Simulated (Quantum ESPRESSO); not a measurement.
# GdO (Pm-3m) in Quantum ESPRESSO: further runs

The runs below take GdO through single point, with PBEsol+U.

Everything below comes from runs of Quantum ESPRESSO 7.5. Logs are shortened: lines on timing, memory, paths and dates and some standing lists are left out, and cuts for length are marked.

## Step 1: The structure

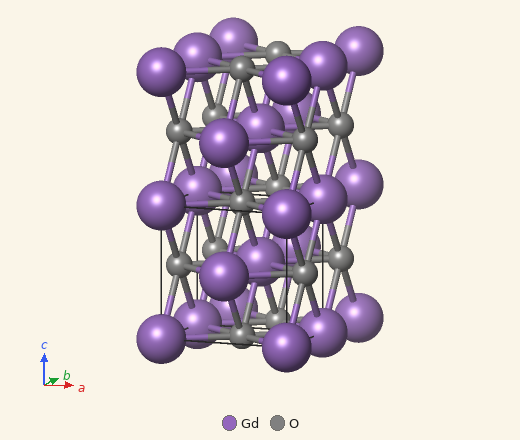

The structure, seen slightly off an axis (gadolinium purple, oxygen grey).

The cell comes from a database or a generator and needn't be the stable form of this composition.

## Step 2: Single point, PBEsol+U, collinear spin, antiferromagnetic start

pw.in

```
&CONTROL
  calculation = 'scf'
  prefix = 'pwscf'
  outdir = './tmp'
  pseudo_dir = './pseudo'
  tprnfor = .true.
  disk_io = 'low'
/
&SYSTEM
  ibrav = 0
  nat = 4
  ntyp = 4
  ecutwfc = 55
  ecutrho = 440
  nbnd = 36
  input_dft = 'pbesol'
  occupations = 'smearing'
  smearing = 'gaussian'
  degauss = 0.00367493
  nspin = 2
  starting_magnetization(1) = 0.3889
  starting_magnetization(2) = 0
  starting_magnetization(3) = -0.3889
  starting_magnetization(4) = -0
  nosym = .true.
/
&ELECTRONS
  conv_thr = 1.6d-07
  electron_maxstep = 120
  mixing_beta = 0.3
  mixing_ndim = 12
  startingpot = 'file'
  mixing_fixed_ns = 12
/
ATOMIC_SPECIES
Gd1  157.2500 Gd.paw.z_18.atompaw.wentzcovitch.v1.2.upf
O1    15.9990 O.pbe-n-kjpaw_psl.0.1.UPF
Gd2  157.2500 Gd.paw.z_18.atompaw.wentzcovitch.v1.2.upf
O2    15.9990 O.pbe-n-kjpaw_psl.0.1.UPF
CELL_PARAMETERS angstrom
   2.8018137600    0.0000000000    2.8018137600
   0.0000000000    2.8018137600    0.0000000000
  -2.8018137600    0.0000000000    2.8018137600
ATOMIC_POSITIONS crystal
Gd1    0.0000000000    0.0000000000    0.0000000000
O1     0.5000000000    0.5000000000    0.0000000000
Gd2    0.5000000000    0.0000000000    0.5000000000
O2     0.0000000000    0.5000000000    0.5000000000
K_POINTS automatic
2 3 2 0 0 0
HUBBARD {ortho-atomic}
U Gd1-4f 1.0
U Gd2-4f 1.0
```

pp_density.in

```
&INPUTPP
  prefix = 'pwscf'
  outdir = './tmp'
  filplot = 'density.dat'
  plot_num = 0
/
&PLOT
  nfile = 1
  filepp(1) = 'density.dat'
  iflag = 3
  output_format = 6
  fileout = 'density.cube'
/
```

pp_potential.in

```
&INPUTPP
  prefix = 'pwscf'
  outdir = './tmp'
  filplot = 'potential.dat'
  plot_num = 11
/
&PLOT
  nfile = 1
  filepp(1) = 'potential.dat'
  iflag = 3
  output_format = 6
  fileout = 'potential.cube'
/
```

pp_spin.in

```
&INPUTPP
  prefix = 'pwscf'
  outdir = './tmp'
  filplot = 'spin.dat'
  plot_num = 6
/
&PLOT
  nfile = 1
  filepp(1) = 'spin.dat'
  iflag = 3
  output_format = 6
  fileout = 'spin.cube'
/
```

start.in

```
&CONTROL
  calculation = 'scf'
  prefix = 'pwscf'
  outdir = './tmp'
  pseudo_dir = './pseudo'
  disk_io = 'nowf'
/
&SYSTEM
  ibrav = 0
  nat = 4
  ntyp = 4
  ecutwfc = 55
  ecutrho = 440
  nbnd = 36
  input_dft = 'pbesol'
  occupations = 'smearing'
  smearing = 'gaussian'
  degauss = 0.00367493
  nspin = 2
  starting_magnetization(1) = 0.3889
  starting_magnetization(2) = 0
  starting_magnetization(3) = -0.3889
  starting_magnetization(4) = -0
  nosym = .true.
/
&ELECTRONS
  conv_thr = 1.6d-07
  electron_maxstep = 1
  mixing_beta = 0.3
  mixing_ndim = 12
  scf_must_converge = .false.
/
ATOMIC_SPECIES
Gd1  157.2500 Gd.paw.z_18.atompaw.wentzcovitch.v1.2.upf
O1    15.9990 O.pbe-n-kjpaw_psl.0.1.UPF
Gd2  157.2500 Gd.paw.z_18.atompaw.wentzcovitch.v1.2.upf
O2    15.9990 O.pbe-n-kjpaw_psl.0.1.UPF
CELL_PARAMETERS angstrom
   2.8018137600    0.0000000000    2.8018137600
   0.0000000000    2.8018137600    0.0000000000
  -2.8018137600    0.0000000000    2.8018137600
ATOMIC_POSITIONS crystal
Gd1    0.0000000000    0.0000000000    0.0000000000
O1     0.5000000000    0.5000000000    0.0000000000
Gd2    0.5000000000    0.0000000000    0.5000000000
O2     0.0000000000    0.5000000000    0.5000000000
K_POINTS automatic
2 3 2 0 0 0
HUBBARD {ortho-atomic}
U Gd1-4f 1.0
U Gd2-4f 1.0
```

occup.txt

```
 1.0000  0.0000  0.0000  0.0000  0.0000  0.0000  0.0000
 0.0000  1.0000  0.0000  0.0000  0.0000  0.0000  0.0000
 0.0000  0.0000  1.0000  0.0000  0.0000  0.0000  0.0000
 0.0000  0.0000  0.0000  1.0000  0.0000  0.0000  0.0000
 0.0000  0.0000  0.0000  0.0000  1.0000  0.0000  0.0000
 0.0000  0.0000  0.0000  0.0000  0.0000  1.0000  0.0000
 0.0000  0.0000  0.0000  0.0000  0.0000  0.0000  1.0000
 0.0000  0.0000  0.0000  0.0000  0.0000  0.0000  0.0000
 0.0000  0.0000  0.0000  0.0000  0.0000  0.0000  0.0000
 0.0000  0.0000  0.0000  0.0000  0.0000  0.0000  0.0000
 0.0000  0.0000  0.0000  0.0000  0.0000  0.0000  0.0000
 0.0000  0.0000  0.0000  0.0000  0.0000  0.0000  0.0000
 0.0000  0.0000  0.0000  0.0000  0.0000  0.0000  0.0000
 0.0000  0.0000  0.0000  0.0000  0.0000  0.0000  0.0000
 0.0000  0.0000  0.0000  0.0000  0.0000  0.0000  0.0000
 0.0000  0.0000  0.0000  0.0000  0.0000  0.0000  0.0000
 0.0000  0.0000  0.0000  0.0000  0.0000  0.0000  0.0000
 0.0000  0.0000  0.0000  0.0000  0.0000  0.0000  0.0000
 0.0000  0.0000  0.0000  0.0000  0.0000  0.0000  0.0000
 0.0000  0.0000  0.0000  0.0000  0.0000  0.0000  0.0000
 0.0000  0.0000  0.0000  0.0000  0.0000  0.0000  0.0000
 0.0000  0.0000  0.0000  0.0000  0.0000  0.0000  0.0000
 0.0000  0.0000  0.0000  0.0000  0.0000  0.0000  0.0000
 0.0000  0.0000  0.0000  0.0000  0.0000  0.0000  0.0000
 0.0000  0.0000  0.0000  0.0000  0.0000  0.0000  0.0000
 0.0000  0.0000  0.0000  0.0000  0.0000  0.0000  0.0000
 0.0000  0.0000  0.0000  0.0000  0.0000  0.0000  0.0000
 0.0000  0.0000  0.0000  0.0000  0.0000  0.0000  0.0000
 0.0000  0.0000  0.0000  0.0000  0.0000  0.0000  0.0000
 0.0000  0.0000  0.0000  0.0000  0.0000  0.0000  0.0000
 0.0000  0.0000  0.0000  0.0000  0.0000  0.0000  0.0000
 0.0000  0.0000  0.0000  0.0000  0.0000  0.0000  0.0000
 0.0000  0.0000  0.0000  0.0000  0.0000  0.0000  0.0000
 0.0000  0.0000  0.0000  0.0000  0.0000  0.0000  0.0000
 0.0000  0.0000  0.0000  0.0000  0.0000  0.0000  0.0000
 1.0000  0.0000  0.0000  0.0000  0.0000  0.0000  0.0000
 0.0000  1.0000  0.0000  0.0000  0.0000  0.0000  0.0000
 0.0000  0.0000  1.0000  0.0000  0.0000  0.0000  0.0000
 0.0000  0.0000  0.0000  1.0000  0.0000  0.0000  0.0000
 0.0000  0.0000  0.0000  0.0000  1.0000  0.0000  0.0000
 0.0000  0.0000  0.0000  0.0000  0.0000  1.0000  0.0000
 0.0000  0.0000  0.0000  0.0000  0.0000  0.0000  1.0000
 0.0000  0.0000  0.0000  0.0000  0.0000  0.0000  0.0000
 0.0000  0.0000  0.0000  0.0000  0.0000  0.0000  0.0000
 0.0000  0.0000  0.0000  0.0000  0.0000  0.0000  0.0000
 0.0000  0.0000  0.0000  0.0000  0.0000  0.0000  0.0000
 0.0000  0.0000  0.0000  0.0000  0.0000  0.0000  0.0000
 0.0000  0.0000  0.0000  0.0000  0.0000  0.0000  0.0000
 0.0000  0.0000  0.0000  0.0000  0.0000  0.0000  0.0000
 0.0000  0.0000  0.0000  0.0000  0.0000  0.0000  0.0000
 0.0000  0.0000  0.0000  0.0000  0.0000  0.0000  0.0000
 0.0000  0.0000  0.0000  0.0000  0.0000  0.0000  0.0000
 0.0000  0.0000  0.0000  0.0000  0.0000  0.0000  0.0000
 0.0000  0.0000  0.0000  0.0000  0.0000  0.0000  0.0000
 0.0000  0.0000  0.0000  0.0000  0.0000  0.0000  0.0000
 0.0000  0.0000  0.0000  0.0000  0.0000  0.0000  0.0000
```

Potentials or basis: SSSP 1.3 efficiency PBE.

Started as:

```bash
> OMP_NUM_THREADS=1 pw.x -in start.in > start.out
> cp occup.txt tmp/pwscf.save/occup.txt
> OMP_NUM_THREADS=1 pw.x -in pw.in > pw.out
> OMP_NUM_THREADS=1 pp.x -in pp_density.in > pp_density.out
> OMP_NUM_THREADS=1 pp.x -in pp_potential.in > pp_potential.out
> OMP_NUM_THREADS=1 pp.x -in pp_spin.in > pp_spin.out
```

start.out:

```text
This program is part of the open-source Quantum ESPRESSO suite
     for quantum simulation of materials; please cite
         "P. Giannozzi et al., J. Phys.:Condens. Matter 21 395502 (2009);
         "P. Giannozzi et al., J. Phys.:Condens. Matter 29 465901 (2017);
         "P. Giannozzi et al., J. Chem. Phys. 152 154105 (2020);
     in publications or presentations arising from this work. More details at

     file Gd.paw.z_18.atompaw.wentzcovitch.v1.2.upf: wavefunction(s)  6S 0P 5D 0D 4F 0F renormalized
     file O.pbe-n-kjpaw_psl.0.1.UPF: wavefunction(s)  2P renormalized
     file Gd.paw.z_18.atompaw.wentzcovitch.v1.2.upf: wavefunction(s)  6S 0P 5D 0D 4F 0F renormalized
     file O.pbe-n-kjpaw_psl.0.1.UPF: wavefunction(s)  2P renormalized

     IMPORTANT: XC functional enforced from input :
     Exchange-correlation= PBESOL
                           (   1   4  10   8   0   0   0)
     Any further DFT definition will be discarded
     Please, verify this is what you really want

     G-vector sticks info
     --------------------
     sticks:   dense  smooth     PW     G-vecs:    dense   smooth      PW
     Sum        1379     695    203                46119    16333    2713

     Using Slab Decomposition

     bravais-lattice index     =            0
     lattice parameter (alat)  =       7.4878  a.u.
     unit-cell volume          =     296.8550 (a.u.)^3
     number of atoms/cell      =            4
     number of atomic types    =            4
     number of electrons       =        48.00
     number of Kohn-Sham states=           36
     kinetic-energy cutoff     =      55.0000  Ry
     charge density cutoff     =     440.0000  Ry
     scf convergence threshold =      1.6E-07
     mixing beta               =       0.3000
     number of iterations used =           12  plain     mixing
     Exchange-correlation= PBESOL
                           (   1   4  10   8   0   0   0)
     Hubbard projectors: ortho-atomic
     Hubbard parameters of DFT+U (Dudarev formulation) in eV:
     U(Gd1-4f) =  1.0000
     U(Gd2-4f) =  1.0000

     Internal variables: lda_plus_u =T, lda_plus_u_kind = 0

     Internal variables: orbital_resolved =F, hub_pot_fix =F, apply_U = F

     celldm(1)=   7.487781  celldm(2)=   0.000000  celldm(3)=   0.000000
     celldm(4)=   0.000000  celldm(5)=   0.000000  celldm(6)=   0.000000

     crystal axes: (cart. coord. in units of alat)
               a(1) = (   0.707107   0.000000   0.707107 )
               a(2) = (   0.000000   0.707107   0.000000 )
               a(3) = (  -0.707107   0.000000   0.707107 )

     reciprocal axes: (cart. coord. in units 2 pi/alat)
               b(1) = (  0.707107 -0.000000  0.707107 )
               b(2) = (  0.000000  1.414214 -0.000000 )
               b(3) = ( -0.707107  0.000000  0.707107 )

     PseudoPot. # 1 for Gd read from file:
     Gd.paw.z_18.atompaw.wentzcovitch.v1.2.upf
     Pseudo is Projector augmented-wave + core cor, Zval = 18.0
     Generated using ATOMPAW code
     Shape of augmentation charge: BESSEL
     Using radial grid of 1110 points,  8 beta functions with:
                l(1) =   0
                l(2) =   0
                l(3) =   1
                l(4) =   1
                l(5) =   2
                l(6) =   2
                l(7) =   3
                l(8) =   3
     Q(r) pseudized with 0 coefficients

     PseudoPot. # 2 for O  read from file:
     O.pbe-n-kjpaw_psl.0.1.UPF
[... 195 lines left out ...]
      -0.418 -0.112  0.067 -0.896 -0.064  0.016 -0.022
      -0.279  0.769 -0.454  0.009 -0.085  0.322  0.114
       0.008  0.009 -0.005 -0.039  0.068 -0.335  0.939
      -0.109  0.291  0.515 -0.001  0.786  0.145 -0.004
       0.836  0.339  0.056 -0.424 -0.047  0.002 -0.024
[... 184 lines left out ...]
     total magnetization       =    -0.67 Bohr mag/cell
     absolute magnetization    =     1.30 Bohr mag/cell

[... 43 further cycles ...]
     iteration # 54     ecut=    55.00 Ry     beta= 0.30
     Davidson diagonalization with overlap
     ethr =  7.39E-07,  avg # of iterations =  1.0

     total energy              =   -1435.43481358 Ry
     estimated scf accuracy    <       0.00036669 Ry
[... 84 lines left out ...]
     iteration # 63     ecut=    55.00 Ry     beta= 0.30
     Davidson diagonalization with overlap
     ethr =  8.54E-10,  avg # of iterations =  2.6

     Magnetic moment per site  (integrated on atomic sphere of radius R)
     atom   1 (R=0.253)  charge= 14.4856  magn=  6.9267
     atom   2 (R=0.253)  charge=  6.4862  magn=  0.0067
     atom   3 (R=0.253)  charge= 14.4837  magn= -6.8124
     atom   4 (R=0.253)  charge=  6.4862  magn=  0.0067

     End of self-consistent calculation

     =================== HUBBARD OCCUPATIONS ===================
     ------------------------ ATOM    1 ------------------------
     Tr[ns(  1)] (up, down, total) =   6.78497  0.17643  6.96140
     Atomic magnetic moment for atom   1 =   6.60854
     SPIN  1
     eigenvalues:
       0.950  0.954  0.954  0.958  0.989  0.989  0.990
     eigenvectors (columns):
      -0.000  0.826  0.563 -0.000  0.028  0.001 -0.000
      -0.000 -0.358  0.524  0.000  0.037 -0.772  0.000
      -0.612  0.000 -0.000  0.000 -0.000 -0.000 -0.791
      -0.000 -0.023 -0.016  0.000  0.998  0.048 -0.000
       0.000  0.000  0.000  1.000 -0.000 -0.000  0.000
       0.000  0.436 -0.638 -0.000  0.030 -0.634  0.000
      -0.791  0.000 -0.000  0.000  0.000  0.000  0.612
     occupation matrix ns (before diag.):
[... 55 lines left out ...]
      -0.000 -0.001 -0.029  0.000 -0.039  0.999  0.000
      -0.000  0.000  0.000 -1.000  0.000  0.000 -0.000
      -0.000  0.772 -0.020  0.000  0.635  0.025  0.000
       0.791  0.000 -0.000 -0.000  0.000  0.000 -0.612
     occupation matrix ns (before diag.):
       0.954 -0.000 -0.000  0.001 -0.000 -0.000 -0.000
      -0.000  0.975  0.000  0.000  0.000  0.017 -0.000
      -0.000  0.000  0.975 -0.000  0.000  0.000 -0.019
       0.001  0.000 -0.000  0.989  0.000  0.000 -0.000
      -0.000  0.000  0.000  0.000  0.958 -0.000  0.000
      -0.000  0.017  0.000  0.000 -0.000  0.968  0.000
      -0.000 -0.000 -0.019 -0.000  0.000  0.000  0.965

     Number of occupied Hubbard levels =   13.9445

 ------ SPIN UP ------------

          k = 0.0000 0.0000 0.0000 (  2045 PWs)   bands (ev):

   -22.3853 -19.2078  -0.7400  -0.7394   1.6045   2.4447   2.7652   2.7657
     2.8107   4.1868  17.0597  17.0599  17.5132  17.9219  17.9220  17.9451
    18.1323  18.5203  18.5204  19.3942  19.3943  19.4771  19.4901  20.3856
    20.4114  23.1894  23.9671  24.2258  24.2259  24.3701  24.3773  24.3778
    24.6215  24.7224  26.7150  27.0222
[... 51 lines left out ...]
   -22.0278 -18.9170  -1.2213  -1.2208  -0.6843   1.4559   3.0211   3.0214
     3.9566   3.9569  16.7233  16.8484  17.0861  17.0861  17.2103  18.1301
    18.2084  18.2086  18.3122  18.4211  18.5953  18.5954  19.5123  23.3471
    23.3812  24.0972  24.2267  24.2271  24.3583  24.3585  24.3817  24.6105
    25.2173  25.2177  27.3589  28.4134

 ------ SPIN DOWN ----------

          k = 0.0000 0.0000 0.0000 (  2045 PWs)   bands (ev):

   -22.3216 -19.1874  -0.6587  -0.6585   1.6627   2.4555   2.8158   2.8160
     2.8220   4.2035  17.1127  17.1128  17.5730  18.0166  18.0167  18.0245
    18.2447  18.5839  18.5840  19.4429  19.4430  19.5215  19.5302  20.4970
    20.5810  23.2214  24.0481  24.1649  24.1650  24.3094  24.3354  24.3355
    24.5465  24.6561  26.8058  27.0892
[... 51 lines left out ...]
   -21.9636 -18.8963  -1.1460  -1.1459  -0.6304   1.4724   3.0558   3.0559
     3.9895   3.9896  16.7667  16.8892  17.1315  17.1315  17.2719  18.2313
    18.3217  18.3252  18.3253  18.5165  18.6789  18.6790  19.5720  23.5314
    23.5609  24.0402  24.1911  24.1913  24.2985  24.2985  24.3296  24.5405
    25.2555  25.2557  27.4242  28.4866

     the Fermi energy is    23.5302 ev

!    total energy              =   -1435.43481802 Ry
     total all-electron energy =     -1653.128603 Ry
     estimated scf accuracy    <       0.00000008 Ry
     smearing contrib. (-TS)   =      -0.00048908 Ry
     internal energy E=F+TS    =   -1435.43432894 Ry

     The total energy is F=E-TS. E is the sum of the following terms:
     one-electron contribution =     -79.58471267 Ry
     hartree contribution      =      92.76730819 Ry
     xc contribution           =     -62.64500052 Ry
     ewald contribution        =    -451.26414672 Ry
     Hubbard energy            =       0.02848258 Ry
     one-center paw contrib.   =    -934.73625981 Ry

     total magnetization       =     0.25 Bohr mag/cell
     absolute magnetization    =    14.21 Bohr mag/cell

     convergence has been achieved in  63 iterations

     Forces acting on atoms (cartesian axes, Ry/au):

     atom    1 type  1   force =     0.00000040    0.00000140   -0.00000127
     atom    2 type  2   force =    -0.00000072   -0.00000096   -0.00000206
     atom    3 type  3   force =     0.00000189    0.00000020    0.00000418
     atom    4 type  4   force =    -0.00000157   -0.00000064   -0.00000085

     Total force =     0.000006     Total SCF correction =     0.000011
     SCF correction compared to forces is large: reduce conv_thr to get better values

=------------------------------------------------------------------------------=
   JOB DONE.
=------------------------------------------------------------------------------=
```

It took 9.2 min on 1 thread of Arm Neoverse V1, shared host; peak memory 0.53 GiB.

Results:

```
Free energy                                           : -19530.0856 eV
Band gap on the k mesh                                : none (metal or under the smearing width)
Net moment                                            : 0.25 μB per cell
Absolute moment                                       : 14.21 μB per cell
Site moments                                          : Gd +6.93, -6.81; O +0.01 μB
Valence electrons inside the program's atomic spheres : Gd 14.49, 14.48; O 6.49
```

Eigenvalues of the final occupation matrices:
```csv
site,spin,trace,eigenvalues
Gd1 1 4f,1,6.78,0.95 0.95 0.95 0.96 0.99 0.99 0.99
Gd1 1 4f,2,0.18,0.01 0.01 0.02 0.02 0.04 0.04 0.04
Gd2 3 4f,1,0.20,0.01 0.02 0.02 0.02 0.04 0.05 0.05
Gd2 3 4f,2,6.79,0.95 0.95 0.95 0.96 0.99 0.99 0.99
```

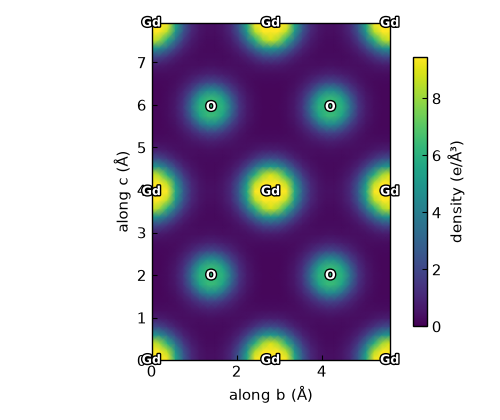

Electron density as the program wrote it (valence pseudo-density) in the bc plane at x = 0.000 (fractional), which holds Gd and O.

Caveat: the k mesh is coarse (spacing up to 0.79 Å⁻¹), so the values aren't converged; spin-orbit coupling is left out, which moves the levels of the heavy elements. The state reached can hang on the start; a lower one may exist.

[end of part 1 of 2]
